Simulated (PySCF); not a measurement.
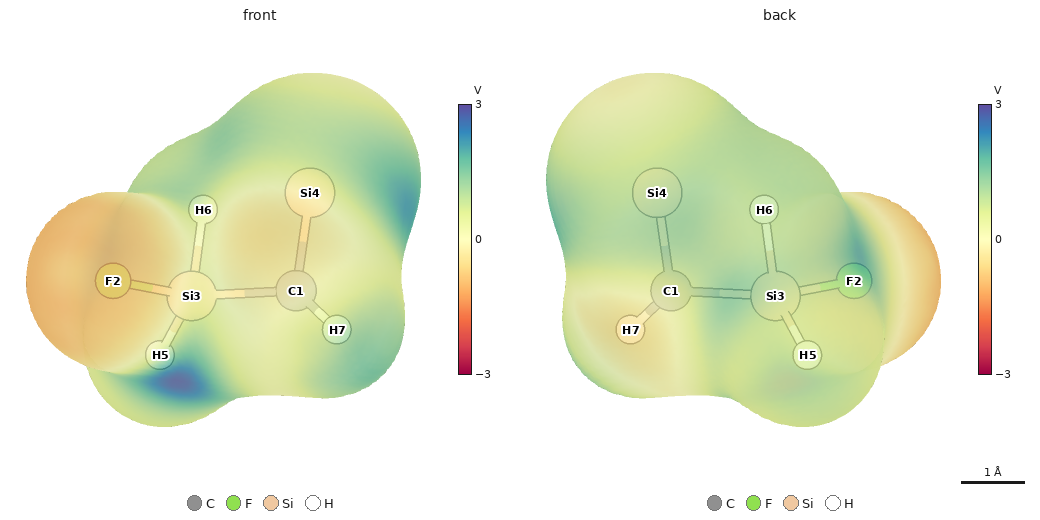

Figure 1: CH$_{3}$FSi$_{2}$. The electrostatic potential painted on the density surface at 0.004 e/bohr³, seen from the front and from behind; red is negative and blue positive.

Geometry: PBE0-D3(BJ)/def2-SVP.

Computed with PySCF, Gaussian-basis quantum chemistry of an isolated molecule with PySCF, energy and nuclear gradient, functional PBE0.

The calculation's input:

```
from pyscf import gto, dft

molecule = gto.Mole()
molecule.atom = [
    ('C', (0.639287, -1.350699, -0.475872)),
    ('F', (2.616112, -1.516639, 1.716277)),
    ('Si', (1.083088, -1.686096, 1.203786)),
    ('Si', (-0.132456, 0.157761, 0.002125)),
    ('H', (0.518796, -2.768235, 2.045107)),
    ('H', (0.322535, -0.365685, 1.695711)),
    ('H', (0.787487, -1.835008, -1.440739)),
]
molecule.max_memory = 3720
molecule.basis = 'def2-tzvpd'
molecule.charge = 0
molecule.verbose = 3
molecule.build()

mf = dft.RKS(molecule)
mf.xc = 'pbe0'
mf = mf.density_fit(auxbasis='def2-universal-jkfit')
mf.max_cycle = 100
mf.conv_tol = 1e-09
mf.grids.level = 3
mf.kernel()
if not mf.converged:
    mf = mf.newton().run(mf.mo_coeff, mf.mo_occ)

e_final = mf.e_tot
print(f'total energy: {e_final:.8f} hartree')
grad = mf.nuc_grad_method().kernel()
dip = mf.dip_moment()
pop, q = mf.mulliken_pop()
```

Run with:

```sh
OMP_NUM_THREADS=2 python job.py
```

### Which sites attract a positive test charge, and which a negative one?

A positive charge is drawn to the negative regions and a negative charge to the positive ones. The most negative region (about −1.0 V) lies over F2, the most positive (about +2.5 V) over Si3.

### How polar is the molecule by this calculation?

Its dipole moment is 1.35 D.

Time and hardware: the PySCF run behind this (7 atoms in its input) took 23 s of wall time on 2 threads of Arm Neoverse V2. The host was shared, so the time is rough.
